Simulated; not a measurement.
# Density of states of amorphous Ta₂O₅ at 6.19 g/cm³ by PBEsol, PBE, r²SCAN and HSE06

Amorphous Ta₂O₅ at 6.19 g/cm³. The cell has 77 atoms. It was melted and quenched with a machine-learned potential, then relaxed with PBE. The same atoms were then run with PBEsol, PBE, r²SCAN and HSE06, each at the Γ point alone. Each curve has its zero at its own highest filled level.

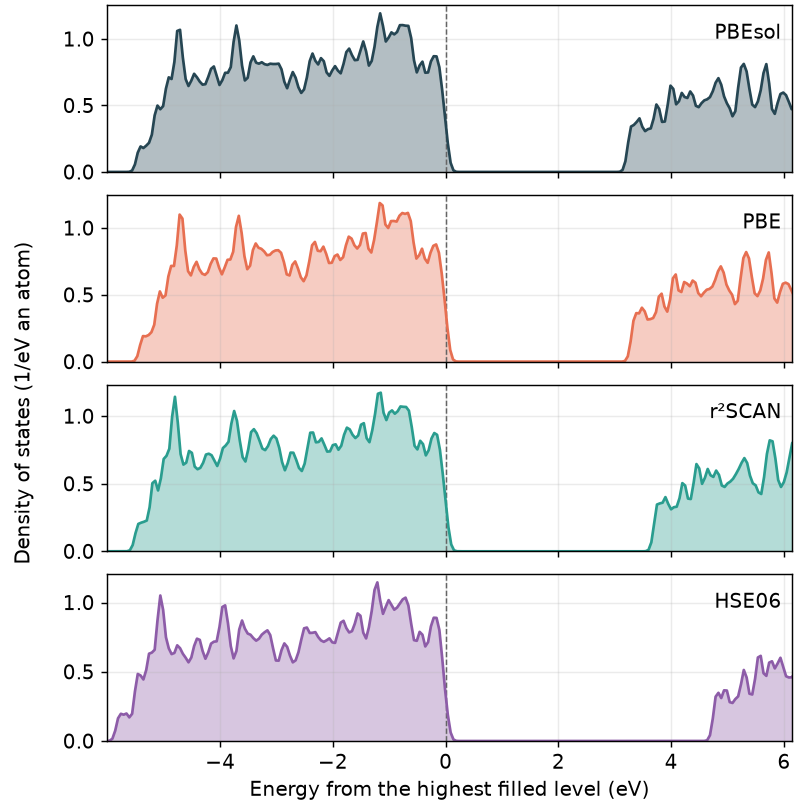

```
functional  gap (eV)
    PBEsol      3.27
       PBE      3.34
    r²SCAN      3.74
     HSE06      4.80
```

From PBEsol to HSE06 the gap grows by 1.53 eV, from 3.27 to 4.80 eV. Spin–orbit coupling is left out.

Values given without a source come from calculations.

Measured cost of the runs behind these results (SCF and DOS, Ta2O5, 77 atoms, k-mesh 1×1×1), all on 4 threads of AMD EPYC 7B13 (Zen 3), shared host:

| level | cutoff | wall time |
| --- | --- | --- |
| PBE | 420 eV | 19 s |
| HSE06 | 420 eV | 4.2 min |
| r2SCAN | 500 eV | 34 s |
| PBEsol | 420 eV | 17 s |
